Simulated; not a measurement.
## Geometry relaxation of SnNH4Cl (charge −1) (part 1 of 2)

System: SnNH4Cl, charge −1, multiplicity 2.
Method: B3LYP/def2-SVP, UKS, core potentials def2-SVP.

The geometry comes from this level: PBE0-D4/def2-TZVP. Figures and captions count atoms from 1; the log counts them from 0 in places.

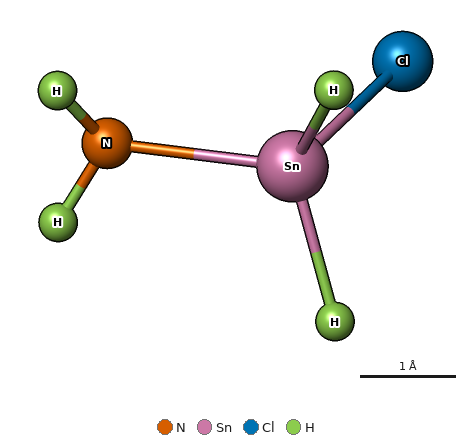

Fig. 1: The starting structure (ball-and-stick view, seen at a tilt). Sticks mark near contacts. Bond lengths as drawn: Cl–Sn 2.34 Å, H–N 1.01 Å, H–Sn 1.70 Å and N–Sn 2.00 Å.

Input file
```yaml
crystal:
  periodic: [false, false, false]
  atoms:
    - {symbol: "N", position_ang: [-0.972800, -0.020100, -0.835200]}
    - {symbol: Sn, position_ang: [0.562300, 0.041400, 0.449100]}
    - {symbol: Cl, position_ang: [0.846400, -2.133500, 1.251000]}
    - {symbol: H, position_ang: [-1.803500, 0.485500, -0.566500]}
    - {symbol: H, position_ang: [-0.756400, 0.165200, -1.803000]}
    - {symbol: H, position_ang: [0.172800, 0.976800, 1.814600]}
    - {symbol: H, position_ang: [2.012400, 0.416800, -0.355700]}
basis:
  gaussian:
    orbitals: def2-SVP
total_charge: -1
magnetization:
  spin_polarized: true
  initial_magnetization: 1
hamiltonian:
  xc: {name: B3LYP}
relax: {}
```

Command:
```bash
dft run molecule.yaml --threads 1 --pin off --max-ram 3480MiB --events-out events.jsonl --progress --plain --runs-dir runs
```

What the program printed
```
The last accepted step is kept in runs//last_step.txt (removed where the run ends without a failure and the disk answers)
Functional definition: B3LYP
  name "B3LYP"
  parameter a0 = 0.2
  parameter ax = 0.72
  parameter ac = 0.81
  exchange = (1 - a0 - ax)*slater_x + ax*b88_x + a0*exact_x
  correlation = (1 - ac)*vwn_rpa_c + ac*lyp_c
917 factors; integrals over basis functions are off by at most 3.7e-4 eV
mean field evaluation 1: about -19901.9067 eV, gradient 2.7e1 eV
mean field evaluation 2: about -19889.0445 eV, gradient 5.7e1 eV
mean field evaluation 4: about -19905.3650 eV, gradient 1.9e0 eV
mean field evaluation 8: about -19905.4320 eV, gradient 1.9e-1 eV
mean field evaluation 16: about -19905.4356 eV, gradient 7.4e-3 eV
mean field evaluation 32: about -19904.3256 eV, gradient 6.2e0 eV
mean field -19905.43559573 eV, -731.5112657541 hartree, gradient 1.1e-5 eV, S^2 0.751713; 6 other end points of the search recorded, 0 dependent functions left out
the calculation of the forces begins
reference -19905.43585288 eV, -731.5112752042 hartree; 26, 25 occupied and 52, 53 virtual orbitals, 917 factors
relax step   1: F+E_penalty+E_count = -19905.43559573 eV  Δ(F+E_penalty+E_count) = +0.000e0 eV  max|allowed force component| = 3.416e0 eV/Å  Δτ_max = 0.0000 Å  (119 SCF iters, accepted)
these checks for a lower state are left out or cut short: starts, cluster_reference, orbital_swaps, neighbouring_geometries, increment
917 factors; integrals over basis functions are off by at most 3.9e-4 eV
mean field evaluation 64: about -19906.4866 eV, gradient 2.0e-3 eV
mean field -19906.48658639 eV, -731.5498889484 hartree, gradient 3.0e-5 eV, S^2 0.752893; 0 other end points of the search recorded, 0 dependent functions left out
[... from here on the field's lines of each further geometry are left out, up to the last ...]
relax step   2: F+E_penalty+E_count = -19906.48658639 eV  Δ(F+E_penalty+E_count) = -1.051e0 eV  max|allowed force component| = 1.894e0 eV/Å  Δτ_max = 0.1947 Å  (38 SCF iters, accepted)
relax step   3: F+E_penalty+E_count = -19906.98072667 eV  Δ(F+E_penalty+E_count) = -4.941e-1 eV  max|allowed force component| = 9.532e-1 eV/Å  Δτ_max = 0.1981 Å  (33 SCF iters, accepted)
relax step   4: F+E_penalty+E_count = -19907.21031381 eV  Δ(F+E_penalty+E_count) = -2.296e-1 eV  max|allowed force component| = 4.999e-1 eV/Å  Δτ_max = 0.2000 Å  (32 SCF iters, accepted)
relax step   5: F+E_penalty+E_count = -19907.25780236 eV  Δ(F+E_penalty+E_count) = -4.749e-2 eV  max|allowed force component| = 4.534e-1 eV/Å  Δτ_max = 0.2000 Å  (32 SCF iters, accepted)
relax step   6: F+E_penalty+E_count = -19907.26388328 eV  Δ(F+E_penalty+E_count) = -6.081e-3 eV  max|allowed force component| = 5.891e-1 eV/Å  Δτ_max = 0.0858 Å  (32 SCF iters, accepted)
relax step   7: F+E_penalty+E_count = -19907.32092557 eV  Δ(F+E_penalty+E_count) = -5.704e-2 eV  max|allowed force component| = 4.679e-1 eV/Å  Δτ_max = 0.2000 Å  (32 SCF iters, accepted)
relax step   8: F+E_penalty+E_count = -19907.37070529 eV  Δ(F+E_penalty+E_count) = -4.978e-2 eV  max|allowed force component| = 4.391e-1 eV/Å  Δτ_max = 0.1955 Å  (33 SCF iters, accepted)
relax step   9: F+E_penalty+E_count = -19907.42042751 eV  Δ(F+E_penalty+E_count) = -4.972e-2 eV  max|allowed force component| = 3.292e-1 eV/Å  Δτ_max = 0.1949 Å  (31 SCF iters, accepted)
relax step  10: F+E_penalty+E_count = -19907.44358493 eV  Δ(F+E_penalty+E_count) = -2.316e-2 eV  max|allowed force component| = 2.820e-1 eV/Å  Δτ_max = 0.1927 Å  (32 SCF iters, accepted)
relax step  11: F+E_penalty+E_count = -19907.44943994 eV  Δ(F+E_penalty+E_count) = -5.855e-3 eV  max|allowed force component| = 3.281e-1 eV/Å  Δτ_max = 0.0601 Å  (33 SCF iters, accepted)
relax step  12: F+E_penalty+E_count = -19907.46760754 eV  Δ(F+E_penalty+E_count) = -1.817e-2 eV  max|allowed force component| = 2.186e-1 eV/Å  Δτ_max = 0.2000 Å  (31 SCF iters, accepted)
relax step  13: F+E_penalty+E_count = -19907.43212366 eV  Δ(F+E_penalty+E_count) = +3.548e-2 eV  max|allowed force component| = 1.603e0 eV/Å  Δτ_max = 0.1928 Å  (33 SCF iters, rejected (line search))
relax step  14: F+E_penalty+E_count = -19907.47955661 eV  Δ(F+E_penalty+E_count) = -1.195e-2 eV  max|allowed force component| = 1.423e-1 eV/Å  Δτ_max = 0.0964 Å  (32 SCF iters, accepted)
relax step  15: F+E_penalty+E_count = -19907.49070729 eV  Δ(F+E_penalty+E_count) = -1.115e-2 eV  max|allowed force component| = 1.403e-1 eV/Å  Δτ_max = 0.1000 Å  (32 SCF iters, accepted)
relax step  16: F+E_penalty+E_count = -19907.49337529 eV  Δ(F+E_penalty+E_count) = -2.668e-3 eV  max|allowed force component| = 5.733e-1 eV/Å  Δτ_max = 0.1444 Å  (33 SCF iters, accepted)
relax step  17: F+E_penalty+E_count = -19907.50193747 eV  Δ(F+E_penalty+E_count) = -8.562e-3 eV  max|allowed force component| = 1.448e-1 eV/Å  Δτ_max = 0.1054 Å  (32 SCF iters, accepted)
relax step  18: F+E_penalty+E_count = -19907.49544955 eV  Δ(F+E_penalty+E_count) = +6.488e-3 eV  max|allowed force component| = 4.118e-1 eV/Å  Δτ_max = 0.1566 Å  (33 SCF iters, rejected (line search))
relax step  19: F+E_penalty+E_count = -19907.51174009 eV  Δ(F+E_penalty+E_count) = -9.803e-3 eV  max|allowed force component| = 1.376e-1 eV/Å  Δτ_max = 0.0758 Å  (33 SCF iters, accepted)
relax step  20: F+E_penalty+E_count = -19907.51586757 eV  Δ(F+E_penalty+E_count) = -4.127e-3 eV  max|allowed force component| = 2.330e-1 eV/Å  Δτ_max = 0.0979 Å  (33 SCF iters, accepted)
relax step  21: F+E_penalty+E_count = -19907.51868684 eV  Δ(F+E_penalty+E_count) = -2.819e-3 eV  max|allowed force component| = 4.541e-1 eV/Å  Δτ_max = 0.1172 Å  (33 SCF iters, accepted)
relax step  22: F+E_penalty+E_count = -19907.52658212 eV  Δ(F+E_penalty+E_count) = -7.895e-3 eV  max|allowed force component| = 1.739e-1 eV/Å  Δτ_max = 0.2000 Å  (33 SCF iters, accepted)
relax step  23: F+E_penalty+E_count = -19907.55338377 eV  Δ(F+E_penalty+E_count) = -2.680e-2 eV  max|allowed force component| = 2.141e-1 eV/Å  Δτ_max = 0.2000 Å  (34 SCF iters, accepted)
relax step  24: F+E_penalty+E_count = -19907.53951605 eV  Δ(F+E_penalty+E_count) = +1.387e-2 eV  max|allowed force component| = 1.125e0 eV/Å  Δτ_max = 0.1986 Å  (33 SCF iters, rejected (line search))
relax step  25: F+E_penalty+E_count = -19907.57240804 eV  Δ(F+E_penalty+E_count) = -1.902e-2 eV  max|allowed force component| = 1.806e-1 eV/Å  Δτ_max = 0.0993 Å  (32 SCF iters, accepted)
relax step  26: F+E_penalty+E_count = -19907.58771597 eV  Δ(F+E_penalty+E_count) = -1.531e-2 eV  max|allowed force component| = 3.505e-1 eV/Å  Δτ_max = 0.0975 Å  (32 SCF iters, accepted)
relax step  27: F+E_penalty+E_count = -19907.60249605 eV  Δ(F+E_penalty+E_count) = -1.478e-2 eV  max|allowed force component| = 6.739e-1 eV/Å  Δτ_max = 0.1481 Å  (33 SCF iters, accepted)
relax step  28: F+E_penalty+E_count = -19907.64199713 eV  Δ(F+E_penalty+E_count) = -3.950e-2 eV  max|allowed force component| = 2.052e-1 eV/Å  Δτ_max = 0.2000 Å  (32 SCF iters, accepted)
relax step  29: F+E_penalty+E_count = -19907.64731629 eV  Δ(F+E_penalty+E_count) = -5.319e-3 eV  max|allowed force component| = 6.566e-2 eV/Å  Δτ_max = 0.0335 Å  (32 SCF iters, accepted)
relax step  30: F+E_penalty+E_count = -19907.66140610 eV  Δ(F+E_penalty+E_count) = -1.409e-2 eV  max|allowed force component| = 1.489e-1 eV/Å  Δτ_max = 0.2000 Å  (32 SCF iters, accepted)
relax step  31: F+E_penalty+E_count = -19907.65433532 eV  Δ(F+E_penalty+E_count) = +7.071e-3 eV  max|allowed force component| = 1.830e-1 eV/Å  Δτ_max = 0.1322 Å  (32 SCF iters, rejected (line search))
relax step  32: F+E_penalty+E_count = -19907.66378368 eV  Δ(F+E_penalty+E_count) = -2.378e-3 eV  max|allowed force component| = 9.332e-2 eV/Å  Δτ_max = 0.0350 Å  (33 SCF iters, accepted)
relax step  33: F+E_penalty+E_count = -19907.66750173 eV  Δ(F+E_penalty+E_count) = -3.718e-3 eV  max|allowed force component| = 1.676e-2 eV/Å  Δτ_max = 0.0751 Å  (32 SCF iters, accepted)
relax step  34: F+E_penalty+E_count = -19907.66414549 eV  Δ(F+E_penalty+E_count) = +3.356e-3 eV  max|allowed force component| = 1.866e-1 eV/Å  Δτ_max = 0.0586 Å  (32 SCF iters, rejected (line search))
relax step  35: F+E_penalty+E_count = -19907.66806480 eV  Δ(F+E_penalty+E_count) = -5.631e-4 eV  max|allowed force component| = 5.461e-3 eV/Å  Δτ_max = 0.0293 Å  (32 SCF iters, accepted)
relax step  36: F+E_penalty+E_count = -19907.66823709 eV  Δ(F+E_penalty+E_count) = -1.723e-4 eV  max|allowed force component| = 5.443e-2 eV/Å  Δτ_max = 0.0358 Å  (32 SCF iters, accepted)
the calculation of the forces begins
reference -19907.66856167 eV, -731.5933257390 hartree; 26, 25 occupied and 52, 53 virtual orbitals, 917 factors
relax step  37: F+E_penalty+E_count = -19907.66832174 eV  Δ(F+E_penalty+E_count) = -8.465e-5 eV  max|allowed force component| = 9.859e-3 eV/Å  Δτ_max = 0.0027 Å  (26 SCF iters, accepted)
917 factors; integrals over basis functions are off by at most 4.1e-4 eV
mean field evaluation 320: about -19907.6683 eV, gradient 8.7e-2 eV
```

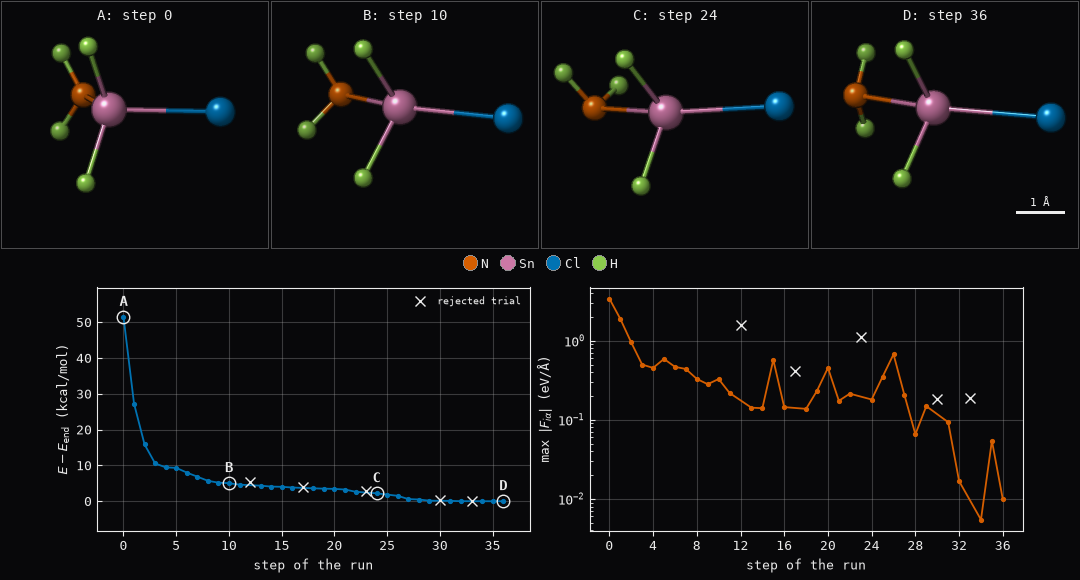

Fig. 2: Frames of the relaxation (ball-and-stick view, seen at a tilt) above the curves, on which the letters mark them (the first geometry is step 0 here and step 1 in the log).

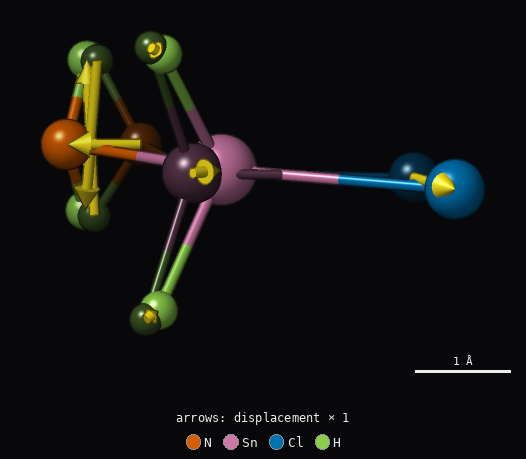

Fig. 3: Start (faint) and end (solid) with the displacements as yellow arrows, at true length (ball-and-stick view, seen at a tilt). The two geometries are laid on each other by the best rigid fit. The atom that moves furthest after the best rigid fit is H4 (1.64 Å). By element the largest moves are H 1.64 Å, Cl 0.88 Å, N 0.79 Å, Sn 0.42 Å. Distances before and after: Sn2–Cl3 2.335 → 2.691 Å, N1–Sn2 2.002 → 2.246 Å, Sn2–H6 1.700 → 1.775 Å, N1–H4 1.009 → 1.029 Å. Among the angles that change: N1–Sn2–Cl3 106.6° → 160.5°, H6–Sn2–H7 117.0° → 100.6°, N1–Sn2–H6 110.9° → 96.0°. After 36 geometry steps the energy has fallen by 51.5 kcal/mol. The largest force component goes from 3.4 to 0.0099 eV/Å. The line search rejected the trial steps at points 12, 17, 23, 30, 33 (counted from 0) and went back. (Atoms are counted from 1 in the order of the input.)

```
mean field -19907.66832174 eV, -731.5933169218 hartree, gradient 1.7e-5 eV, S^2 0.754679; 1 other end points of the search recorded, 0 dependent functions left out
the calculation of the forces begins
reference -19907.66856167 eV, -731.5933257390 hartree; 26, 25 occupied and 52, 53 virtual orbitals, 917 factors
Total energy: -19907.66856167 eV, -731.5933257390 hartree
Atom 0 at    -0.996504     0.761137    -1.017912 Å, force     0.002403    -0.002774    -0.002278 eV/Å
Atom 1 at     0.391006    -0.335482     0.367026 Å, force     0.004932     0.006600     0.009859 eV/Å
Atom 2 at     1.890304    -2.308235     1.416259 Å, force    -0.004731     0.004998    -0.002919 eV/Å
Atom 3 at    -0.577859     0.661794    -1.953062 Å, force     0.002551     0.002346    -0.002264 eV/Å
Atom 4 at    -1.835072     0.168327    -1.087920 Å, force    -0.003934    -0.001406     0.003692 eV/Å
Atom 5 at    -0.471924     0.080678     1.860939 Å, force     0.000710    -0.004987    -0.003538 eV/Å
Atom 6 at     1.661248     0.903882     0.368971 Å, force    -0.001931    -0.004777    -0.002552 eV/Å
Dipole moment:    -0.363853     0.095180    -0.470000 e Å
```

Trajectory as extended XYZ (Å, eV, eV/Å), 30 of the 37 frames kept, from step=1 to step=37
```
7
Properties=species:S:1:pos:R:3:forces:R:3 step=1 energy=-19905.43560
N    -0.9728   -0.0201   -0.8352   -1.3197  -0.3176  -1.0312
Sn    0.5623    0.0414    0.4491   -0.1064   0.3952  -0.1956
Cl    0.8464   -2.1335    1.2510    0.8172  -3.4159   1.5748
H    -1.8035    0.4855   -0.5665   -1.0829   0.6306   0.0810
H    -0.7564    0.1652   -1.8030    0.0209   0.2934  -1.2215
H     0.1728    0.9768    1.8146    0.1648   1.4102   1.1865
H     2.0124    0.4168   -0.3557    1.5061   1.0041  -0.3941
7
Properties=species:S:1:pos:R:3:forces:R:3 step=2 energy=-19906.48659
N    -1.0302   -0.0164   -0.8847   -0.8914   0.1446  -0.7900
Sn    0.5473   -0.0002    0.4469    0.4389  -0.3330   0.4564
Cl    0.8988   -2.2995    1.3383    0.4220  -1.8945   0.8474
H    -1.8532    0.5148   -0.5946   -0.1934   0.2188  -0.2572
H    -0.7856    0.1882   -1.8552   -0.2278   0.2290  -0.2159
H     0.2020    1.0587    1.8609   -0.0064   0.8869   0.2528
H     2.0823    0.4865   -0.3573    0.4580   0.7482  -0.2935
7
Properties=species:S:1:pos:R:3:forces:R:3 step=3 energy=-19906.98073
N    -1.0567   -0.0057   -0.9097   -0.2662   0.1023  -0.2517
Sn    0.5601   -0.0715    0.4761    0.2932   0.0426   0.2370
Cl    0.9367   -2.4776    1.4165    0.1886  -0.9532   0.4067
H    -1.8682    0.5477   -0.6106    0.1952   0.0571  -0.2978
H    -0.7957    0.2195   -1.8769   -0.2306   0.1866   0.2051
H     0.1909    1.1493    1.8521    0.0159   0.2489  -0.2749
H     2.0941    0.5705   -0.3930   -0.1960   0.3156  -0.0245
7
Properties=species:S:1:pos:R:3:forces:R:3 step=5 energy=-19907.25780
N    -1.1398   -0.0478   -0.9688    0.2266   0.3164   0.1174
Sn    0.5178   -0.1671    0.4609    0.0486  -0.4534   0.1586
Cl    1.0953   -2.7743    1.6323   -0.0047   0.1819  -0.0489
H    -1.7340    0.6954   -0.5660    0.1212  -0.1245  -0.3231
H    -0.6922    0.3741   -1.7989   -0.3117   0.0109   0.1838
H     0.1442    1.1845    1.6164   -0.0470   0.0329  -0.0358
H     1.8699    0.6674   -0.4216   -0.0330   0.0358  -0.0521
7
Properties=species:S:1:pos:R:3:forces:R:3 step=6 energy=-19907.26388
N    -1.0839    0.0085   -0.9360   -0.3734   0.5891  -0.4745
Sn    0.5436   -0.2088    0.4936   -0.1970   0.0666  -0.1912
Cl    1.1284   -2.7552    1.6554    0.0239   0.0719   0.0046
H    -1.7889    0.7075   -0.6257    0.4793  -0.4165  -0.0159
H    -0.7576    0.3868   -1.8485   -0.0246  -0.2656   0.5871
H     0.1484    1.1540    1.6254    0.0233  -0.0190   0.0696
H     1.8712    0.6392   -0.4099    0.0685  -0.0266   0.0202
7
Properties=species:S:1:pos:R:3:forces:R:3 step=7 energy=-19907.32093
N    -1.1574    0.0362   -1.0040   -0.1705   0.4679  -0.2306
Sn    0.4547   -0.2789    0.4288    0.1114  -0.1384   0.1186
Cl    1.2749   -2.6781    1.7676    0.0177   0.1764  -0.0272
H    -1.7484    0.7934   -0.6233    0.1213  -0.2166  -0.0585
H    -0.7302    0.4717   -1.8372   -0.0747  -0.1453   0.1637
H     0.1241    1.0431    1.6264    0.0202  -0.0833  -0.0138
H     1.8435    0.5447   -0.4041   -0.0256  -0.0605   0.0477
```

Run time: the run behind this (7 atoms in its input) took 4 min of wall time on one thread of Arm Neoverse V1. The host was shared, and the program was a development build.
